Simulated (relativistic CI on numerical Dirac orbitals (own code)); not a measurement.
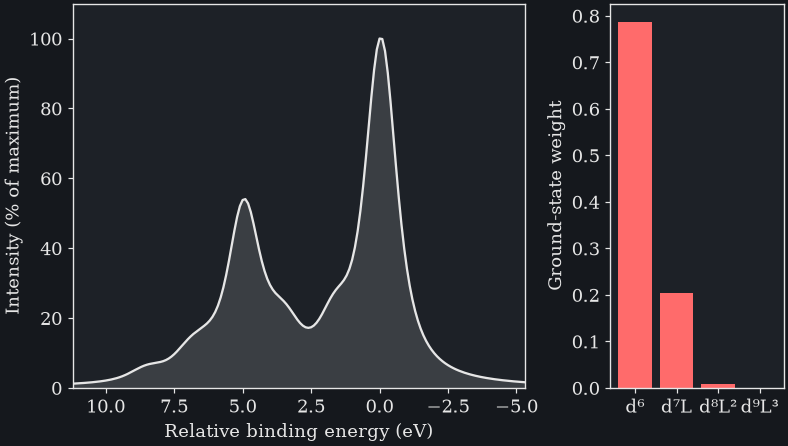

1s photoemission of nominal Fe²⁺ (d⁶) with Δ = 2.3, U_dd = 5.3, U_pd = 6.2, 10Dq = 1.25 (ligand 0.8), V(eg) = 1.6, V(t2g) = −0.76 eV, final-state hopping scaled by 1. Charge-transfer multiplet model of a cubic metal–ligand cluster, up to 3 ligand holes (L), atomic integrals computed for Dirac–Coulomb–Breit ions and scaled by 0.9, 300 K, Voigt broadening (Lorentzian 1.1 eV, Gaussian 0.6 eV). Energies are counted from the highest peak in the lower part of the range.

### Describe the spectrum and the ground state.

The main maxima lie at 0.0 eV (100) and 4.9 eV (54), heights in % of the largest. The ground state is 79 % d⁶, 20 % d⁷L and 1 % d⁸L², with 6.22 d electrons and S = 2.00.
